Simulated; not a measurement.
# Electrostatic potential of La/Fe(110)

A slab of La/Fe(110) between vacuum on both sides (RPBE, 7 × 7 k-points in the plane). The curve is the electrostatic potential energy of an electron, averaged over planes parallel to the surface; zero is the Fermi level.

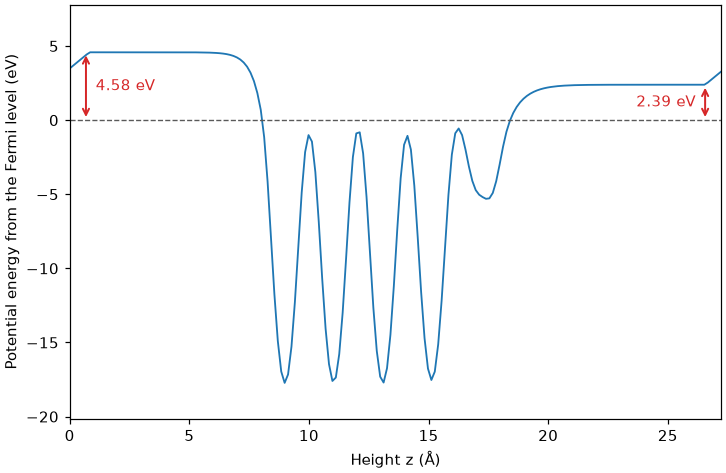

Away from the slab the potential is flat, and its height above the Fermi level is the work function: 2.39 eV on the upper face and 4.58 eV on the lower one. The difference of 2.19 eV is the step that the slab's dipole makes between its two sides. The kink at the cell's edge is the counter-step of the dipole correction. There is one La atom to 23.3 Å² of surface. La sits on the upper face alone, in hollows; whether it would rather sit elsewhere isn't told here. The lower face is bare. Near the atoms the curve depends on how their cores are smoothed; only its flat parts count here. With so few layers the work function can still change by about a tenth of an eV as the slab grows.

Values given without a source come from calculations.

The run (relaxation of atoms and DOS, RPBE, spin-polarised, LaFe16, 17 atoms, k-mesh 7×7×1, cutoff 420 eV) took 54 min on 4 threads of Arm Neoverse V2, shared host.
